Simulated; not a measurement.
# Run report: CH3ClInN, geometry relaxation

- system: CH3ClInN
- method: RKS PBE0-D4/def2-SVP

Figures and captions count atoms from 1; the log counts them from 0 in places.

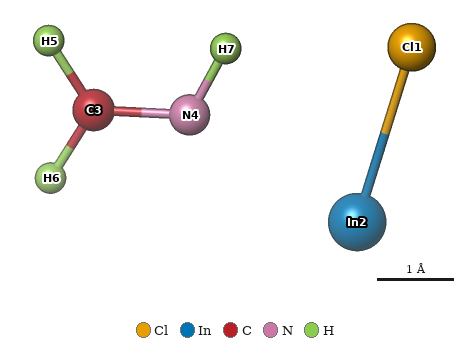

Figure 1. The starting structure (ball-and-stick view, seen at a tilt; atoms are numbered from 1 in the order of the input). Sticks mark near contacts. Bond lengths as drawn: Cl–In 2.53 Å, C–H 1.11 Å, C–N 1.27 Å and H–N 1.04 Å.

The input:
```yaml
crystal:
  periodic: [false, false, false]
  atoms:
    - { symbol: Cl, position_ang: [-0.433938, -2.919128, -0.559994] }
    - { symbol: In, position_ang: [-1.672167, -1.596789, 1.200316] }
    - { symbol: C, position_ang: [0.458631, 1.282631, -0.0294] }
    - { symbol: "N", position_ang: [-0.004938, 0.099005, 0.056107] }
    - { symbol: H, position_ang: [1.246432, 1.589807, -0.75287] }
    - { symbol: H, position_ang: [0.068833, 2.073042, 0.644983] }
    - { symbol: H, position_ang: [0.398347, -0.596468, -0.604942] }
basis:
  gaussian: { orbitals: def2-SVP }
hamiltonian:
  xc: pbe0
  dispersion: d4
output:
  forces: true
relax:
  f_tol: 0.003
  max_steps: 120
```

Command:
```bash
dft run input.yaml --threads 1 --pin off --max-ram 2560MiB --backend cpu --events-out ev --progress --plain --runs-dir out
```

Log:
```
The last accepted step is kept in [file] (removed where the run ends without a failure and the disk answers)
Engine: dft, aarch64-unknown-linux-gnu
Functional definition: PBE0
  parameter a = 0.25
  parameter kappa = 0.804
  parameter beta = 0.06672455060314922
  exchange = (1 - a)*pbe_x(kappa = kappa, mu = beta*pi^2/3) + a*exact_x
  correlation = pbe_c(beta = beta)
1032 factors; integrals over basis functions are off by at most 2.1e-4 eV
mean field evaluation 1: about -20257.2822 eV, gradient 3.9e1 eV
mean field evaluation 2: about -20252.4382 eV, gradient 5.9e1 eV
mean field evaluation 4: about -20260.8831 eV, gradient 2.7e0 eV
mean field evaluation 8: about -20260.9310 eV, gradient 1.1e-1 eV
mean field evaluation 16: about -20260.9311 eV, gradient 5.0e-5 eV
mean field -20260.93107629 eV, -744.5754837013 hartree, gradient 5.0e-5 eV, S^2 0.000000; 0 other end points of the search recorded, 0 dependent functions left out
the calculation of the forces begins
reference -20260.93110555 eV, -744.5754847765 hartree; 27, 27 occupied and 60, 60 virtual orbitals, 1032 factors
relax step   1: F+E_penalty+E_count = -20261.07748903 eV  Δ(F+E_penalty+E_count) = +0.000e0 eV  max|allowed force component| = 5.152e-1 eV/Å  Δτ_max = 0.0000 Å  (26 SCF iters, accepted)
these checks for a lower state are left out or cut short: starts, cluster_reference, orbital_swaps, neighbouring_geometries, increment
1032 factors; integrals over basis functions are off by at most 2.0e-4 eV
mean field -20260.94311695 eV, -744.5759261873 hartree, gradient 1.1e-5 eV, S^2 0.000000; 0 other end points of the search recorded, 0 dependent functions left out
the calculation of the forces begins
reference -20260.94314613 eV, -744.5759272599 hartree; 27, 27 occupied and 60, 60 virtual orbitals, 1032 factors
relax step   2: F+E_penalty+E_count = -20261.08952362 eV  Δ(F+E_penalty+E_count) = -1.203e-2 eV  max|allowed force component| = 1.447e-1 eV/Å  Δτ_max = 0.0416 Å  (31 SCF iters, accepted)
these checks for a lower state are left out or cut short: starts, cluster_reference, orbital_swaps, neighbouring_geometries, increment
1032 factors; integrals over basis functions are off by at most 2.0e-4 eV
mean field -20260.94463134 eV, -744.5759818403 hartree, gradient 1.1e-5 eV, S^2 0.000000; 0 other end points of the search recorded, 0 dependent functions left out
the calculation of the forces begins
reference -20260.94466059 eV, -744.5759829150 hartree; 27, 27 occupied and 60, 60 virtual orbitals, 1032 factors
relax step   3: F+E_penalty+E_count = -20261.09024282 eV  Δ(F+E_penalty+E_count) = -7.192e-4 eV  max|allowed force component| = 1.491e-1 eV/Å  Δτ_max = 0.0512 Å  (31 SCF iters, accepted)
these checks for a lower state are left out or cut short: starts, cluster_reference, orbital_swaps, neighbouring_geometries, increment
1032 factors; integrals over basis functions are off by at most 2.0e-4 eV
mean field evaluation 32: about -20260.9136 eV, gradient 1.9e-3 eV
mean field -20260.94632398 eV, -744.5760440437 hartree, gradient 1.1e-5 eV, S^2 0.000000; 0 other end points of the search recorded, 0 dependent functions left out
the calculation of the forces begins
reference -20260.94635323 eV, -744.5760451186 hartree; 27, 27 occupied and 60, 60 virtual orbitals, 1032 factors
relax step   4: F+E_penalty+E_count = -20261.09248074 eV  Δ(F+E_penalty+E_count) = -2.238e-3 eV  max|allowed force component| = 5.532e-2 eV/Å  Δτ_max = 0.0126 Å  (32 SCF iters, accepted)
these checks for a lower state are left out or cut short: starts, cluster_reference, orbital_swaps, neighbouring_geometries, increment
1032 factors; integrals over basis functions are off by at most 2.0e-4 eV
mean field -20260.94636811 eV, -744.5760456653 hartree, gradient 1.2e-5 eV, S^2 0.000000; 0 other end points of the search recorded, 0 dependent functions left out
the calculation of the forces begins
reference -20260.94639736 eV, -744.5760467403 hartree; 27, 27 occupied and 60, 60 virtual orbitals, 1032 factors
relax step   5: F+E_penalty+E_count = -20261.09271500 eV  Δ(F+E_penalty+E_count) = -2.343e-4 eV  max|allowed force component| = 2.239e-2 eV/Å  Δτ_max = 0.0083 Å  (24 SCF iters, accepted)
these checks for a lower state are left out or cut short: starts, cluster_reference, orbital_swaps, neighbouring_geometries, increment
1032 factors; integrals over basis functions are off by at most 2.0e-4 eV
mean field -20260.94647068 eV, -744.5760494348 hartree, gradient 2.6e-5 eV, S^2 0.000000; 0 other end points of the search recorded, 0 dependent functions left out
the calculation of the forces begins
reference -20260.94649994 eV, -744.5760505100 hartree; 27, 27 occupied and 60, 60 virtual orbitals, 1032 factors
relax step   6: F+E_penalty+E_count = -20261.09278709 eV  Δ(F+E_penalty+E_count) = -7.209e-5 eV  max|allowed force component| = 1.193e-2 eV/Å  Δτ_max = 0.0044 Å  (23 SCF iters, accepted)
these checks for a lower state are left out or cut short: starts, cluster_reference, orbital_swaps, neighbouring_geometries, increment
1032 factors; integrals over basis functions are off by at most 2.0e-4 eV
mean field -20260.94670069 eV, -744.5760578874 hartree, gradient 1.3e-5 eV, S^2 0.000000; 0 other end points of the search recorded, 0 dependent functions left out
the calculation of the forces begins
reference -20260.94672997 eV, -744.5760589636 hartree; 27, 27 occupied and 60, 60 virtual orbitals, 1032 factors
relax step   7: F+E_penalty+E_count = -20261.09289103 eV  Δ(F+E_penalty+E_count) = -1.039e-4 eV  max|allowed force component| = 1.060e-2 eV/Å  Δτ_max = 0.0123 Å  (24 SCF iters, accepted)
these checks for a lower state are left out or cut short: starts, cluster_reference, orbital_swaps, neighbouring_geometries, increment
1032 factors; integrals over basis functions are off by at most 2.0e-4 eV
mean field -20260.94670639 eV, -744.5760580970 hartree, gradient 5.6e-5 eV, S^2 0.000000; 0 other end points of the search recorded, 0 dependent functions left out
the calculation of the forces begins
reference -20260.94673568 eV, -744.5760591733 hartree; 27, 27 occupied and 60, 60 virtual orbitals, 1032 factors
relax step   8: F+E_penalty+E_count = -20261.09288755 eV  Δ(F+E_penalty+E_count) = +3.475e-6 eV  max|allowed force component| = 2.329e-2 eV/Å  Δτ_max = 0.0030 Å  (21 SCF iters, rejected (line search))
these checks for a lower state are left out or cut short: starts, cluster_reference, orbital_swaps, neighbouring_geometries, increment
1032 factors; integrals over basis functions are off by at most 2.0e-4 eV
mean field -20260.94673472 eV, -744.5760591382 hartree, gradient 4.5e-5 eV, S^2 0.000000; 0 other end points of the search recorded, 0 dependent functions left out
the calculation of the forces begins
reference -20260.94676401 eV, -744.5760602145 hartree; 27, 27 occupied and 60, 60 virtual orbitals, 1032 factors
relax step   9: F+E_penalty+E_count = -20261.09290099 eV  Δ(F+E_penalty+E_count) = -9.965e-6 eV  max|allowed force component| = 2.053e-3 eV/Å  Δτ_max = 0.0015 Å  (20 SCF iters, accepted)
1032 factors; integrals over basis functions are off by at most 2.0e-4 eV
mean field evaluation 64: about -20260.9128 eV, gradient 1.7e-1 eV
```

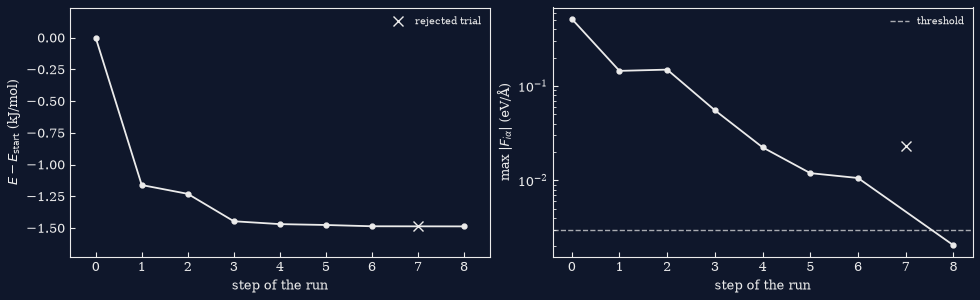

Figure 2. Progress of the relaxation, step by step (the first geometry is step 0 here and step 1 in the log).

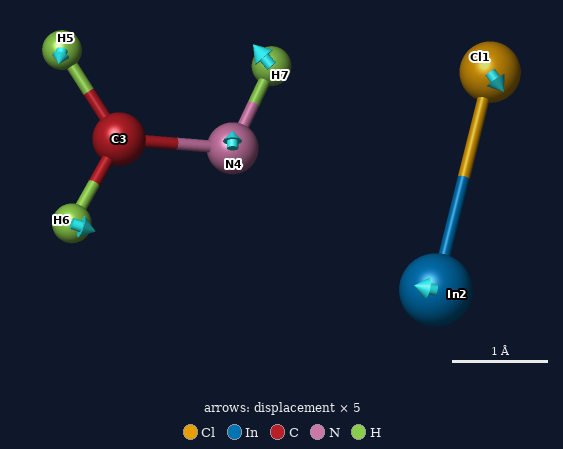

Figure 3. The starting structure with the displacements as teal arrows, magnified 5 times (ball-and-stick view, seen at a tilt). The two geometries are laid on each other by the best rigid fit. The energy falls by 1.49 kJ/mol in 8 geometry steps. The largest force component goes from 0.52 to 0.0021 eV/Å. The line search rejected the trial step at point 7 (counted from 0) and went back. The largest move after the best rigid fit is that of H7, 0.061 Å. Largest moves by element: H 0.061 Å, Cl 0.051 Å, In 0.049 Å, N 0.041 Å, C 0.015 Å. Distances before and after: Cl1–In2 2.526 → 2.501 Å, N4–H7 1.041 → 1.028 Å, C3–N4 1.274 → 1.262 Å, C3–H5 1.113 → 1.103 Å. (Atoms are counted from 1 in the order of the input.)

```
mean field -20260.94673472 eV, -744.5760591382 hartree, gradient 4.5e-5 eV, S^2 0.000000; 1 other end points of the search recorded, 0 dependent functions left out
the calculation of the forces begins
reference -20260.94676401 eV, -744.5760602145 hartree; 27, 27 occupied and 60, 60 virtual orbitals, 1032 factors
Total energy: -20261.09293028 eV, -744.5814317257 hartree
Atom 0 at    -0.467594    -2.934188    -0.524408 Å, force     0.000044    -0.000103     0.000132 eV/Å
Atom 1 at    -1.650732    -1.553304     1.192537 Å, force     0.000415     0.000707    -0.000176 eV/Å
Atom 2 at     0.450815     1.270477    -0.025836 Å, force    -0.002053    -0.001042     0.001032 eV/Å
Atom 3 at     0.015902     0.086368     0.023435 Å, force     0.001697     0.001498    -0.001367 eV/Å
Atom 4 at     1.232363     1.607024    -0.727853 Å, force     0.000331     0.000139     0.000130 eV/Å
Atom 5 at     0.042516     2.027952     0.660315 Å, force     0.000183     0.000147     0.000260 eV/Å
Atom 6 at     0.437930    -0.572229    -0.643989 Å, force    -0.000617    -0.001346    -0.000011 eV/Å
Dipole moment:     0.204538     1.019892     0.140031 e Å
```

Trajectory as extended XYZ (Å, eV, eV/Å), 9 frames, from step=1 to step=9:
```
7
Properties=species:S:1:pos:R:3:forces:R:3 step=1 energy=-20261.07749
Cl   -0.4339   -2.9191   -0.5600   -0.0805   0.0940   0.1177
In   -1.6722   -1.5968    1.2003    0.1070  -0.0461  -0.1280
C     0.4586    1.2826   -0.0294   -0.2066  -0.5152   0.0275
N    -0.0049    0.0990    0.0561    0.4351   0.4750  -0.2997
H     1.2464    1.5898   -0.7529   -0.2276  -0.1167   0.2031
H     0.0688    2.0730    0.6450    0.1038  -0.2382  -0.1813
H     0.3983   -0.5965   -0.6049   -0.1312   0.3473   0.2608
7
Properties=species:S:1:pos:R:3:forces:R:3 step=2 energy=-20261.08952
Cl   -0.4372   -2.8816   -0.5422    0.0099  -0.1043  -0.0454
In   -1.6544   -1.5615    1.1943   -0.0290   0.0253   0.0386
C     0.4472    1.2643   -0.0302    0.0149  -0.0296   0.0671
N     0.0009    0.0839    0.0408    0.1447   0.0776  -0.1340
H     1.2339    1.5819   -0.7394   -0.0749  -0.0280   0.0425
H     0.0542    2.0366    0.6520    0.0107  -0.0439  -0.0661
H     0.4165   -0.5915   -0.6210   -0.0764   0.1028   0.0974
7
Properties=species:S:1:pos:R:3:forces:R:3 step=3 energy=-20261.09024
Cl   -0.4553   -2.9294   -0.5400    0.0230   0.0052  -0.0232
In   -1.6454   -1.5668    1.1831   -0.0595   0.0023   0.0631
C     0.4595    1.2708   -0.0193   -0.1084   0.1348  -0.1126
N     0.0049    0.0964    0.0438    0.0251  -0.1491  -0.0264
H     1.2317    1.5897   -0.7392    0.0491  -0.0071   0.0314
H     0.0524    2.0473    0.6456    0.0480  -0.0043   0.0563
H     0.4133   -0.5759   -0.6198    0.0226   0.0182   0.0115
7
Properties=species:S:1:pos:R:3:forces:R:3 step=4 energy=-20261.09248
Cl   -0.4556   -2.9268   -0.5369   -0.0004   0.0084   0.0039
In   -1.6532   -1.5688    1.1907   -0.0051   0.0025   0.0060
C     0.4512    1.2735   -0.0284    0.0289   0.0221   0.0312
N     0.0074    0.0939    0.0371   -0.0050  -0.0553  -0.0323
H     1.2354    1.5939   -0.7353   -0.0137   0.0036  -0.0036
H     0.0544    2.0423    0.6524   -0.0045  -0.0025  -0.0133
H     0.4216   -0.5760   -0.6254   -0.0003   0.0211   0.0081
7
Properties=species:S:1:pos:R:3:forces:R:3 step=5 energy=-20261.09271
Cl   -0.4576   -2.9229   -0.5338   -0.0046  -0.0058   0.0031
In   -1.6548   -1.5647    1.1936    0.0074   0.0060  -0.0058
C     0.4520    1.2711   -0.0269    0.0004   0.0177   0.0018
N     0.0105    0.0901    0.0328   -0.0041  -0.0224  -0.0052
H     1.2337    1.5970   -0.7338   -0.0004   0.0022   0.0017
H     0.0499    2.0370    0.6537    0.0016  -0.0016   0.0008
H     0.4274   -0.5756   -0.6314   -0.0003   0.0038   0.0036
7
Properties=species:S:1:pos:R:3:forces:R:3 step=6 energy=-20261.09279
Cl   -0.4602   -2.9254   -0.5315   -0.0031  -0.0058   0.0016
In   -1.6539   -1.5620    1.1934    0.0059   0.0057  -0.0043
C     0.4517    1.2708   -0.0265   -0.0004   0.0118  -0.0026
N     0.0120    0.0891    0.0304   -0.0086  -0.0119   0.0056
H     1.2331    1.5993   -0.7323    0.0045   0.0037  -0.0013
H     0.0481    2.0347    0.6551   -0.0016   0.0024   0.0058
H     0.4304   -0.5744   -0.6345    0.0033  -0.0058  -0.0048
7
Properties=species:S:1:pos:R:3:forces:R:3 step=7 energy=-20261.09289
Cl   -0.4672   -2.9333   -0.5252    0.0002  -0.0018  -0.0006
In   -1.6512   -1.5545    1.1927    0.0011   0.0023  -0.0004
C     0.4508    1.2705   -0.0257    0.0004  -0.0062  -0.0066
N     0.0157    0.0865    0.0242   -0.0039   0.0106   0.0099
H     1.2320    1.6060   -0.7284    0.0042   0.0030  -0.0014
H     0.0432    2.0289    0.6595   -0.0045   0.0018   0.0063
H     0.4378   -0.5720   -0.6429    0.0025  -0.0097  -0.0072
7
Properties=species:S:1:pos:R:3:forces:R:3 step=8 energy=-20261.09289 accepted=F
Cl   -0.4679   -2.9340   -0.5239    0.0002  -0.0012  -0.0003
In   -1.6506   -1.5528    1.1929    0.0005   0.0014  -0.0002
C     0.4513    1.2703   -0.0263   -0.0228   0.0018   0.0233
N     0.0161    0.0863    0.0228    0.0056  -0.0026  -0.0072
H     1.2327    1.6080   -0.7273    0.0092   0.0002  -0.0094
H     0.0416    2.0266    0.6606    0.0067   0.0033  -0.0049
H     0.4380   -0.5724   -0.6445    0.0007  -0.0028  -0.0013
7
Properties=species:S:1:pos:R:3:forces:R:3 step=9 energy=-20261.09290
Cl   -0.4676   -2.9342   -0.5244    0.0000  -0.0001   0.0001
In   -1.6507   -1.5533    1.1925    0.0004   0.0007  -0.0002
C     0.4508    1.2705   -0.0258   -0.0021  -0.0010   0.0010
N     0.0159    0.0864    0.0234    0.0017   0.0015  -0.0014
H     1.2324    1.6070   -0.7279    0.0003   0.0001   0.0001
H     0.0425    2.0280    0.6603    0.0002   0.0001   0.0003
H     0.4379   -0.5722   -0.6440   -0.0006  -0.0013   0.0000
```

Summary:

```csv
quantity,value
outcome,converged
total energy,−20261.0929 eV
mean-field energy,−20260.9468 eV
largest force (length of the vector) at the end,0.003 eV/Å
hardware,"1 thread of Arm Neoverse V2, 112 GiB of memory available, shared host"
wall time,44 s
peak memory,0.18 GiB
```
